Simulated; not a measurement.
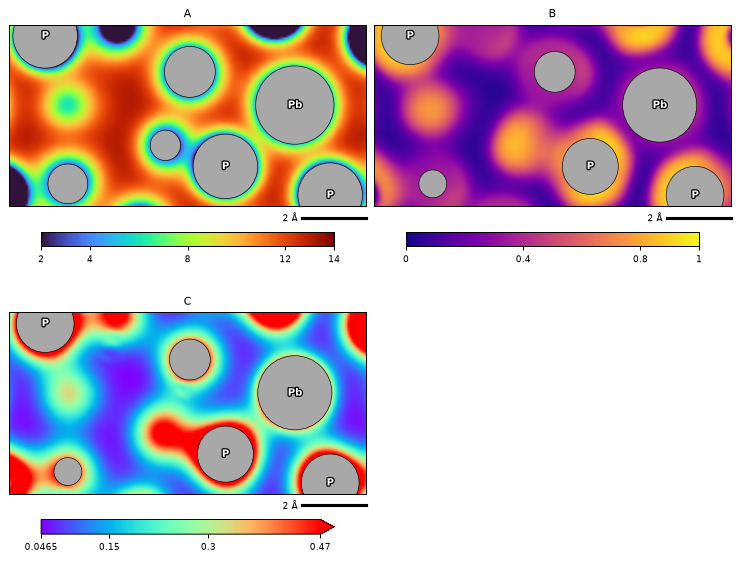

Ge2P4Pb: 3 fields on the (111) plane of the conventional cell, with unlabelled colour scales. Grey discs cover the atomic cores.

Space group P1; a cell that goes back to a database of computed crystals (as listed there, or changed since), not necessarily the ambient phase; started from the Mn2B4Mo-71 prototype, which need not be the ambient phase; changed on purpose from its base cell (shaken).

Method: DFT, PBEsol, plane waves, PAW.

**Which field does each panel show? The fields are: electron localisation function, electrostatic potential energy of an electron and valence pseudo-density.**

Panel A: electrostatic potential energy of an electron (low next to the atoms, rising into the space between them). Panel B: electron localisation function. Panel C: valence pseudo-density. From the grid: P–Pb (2.89 Å): the density is about 0.28 e/Å³ at the midpoint; the ELF peaks at about 0.90 in the valence shell of P, 0.9 Å from its nucleus, and drops to about 0.25 between the two atoms.

Time and hardware: the PBEsol relaxation behind this (7 atoms in its input) took 12 min on 4 threads of Arm Neoverse V2, with a peak memory of 0.86 GiB. The host was shared, so the time is rough. The program was a development build.
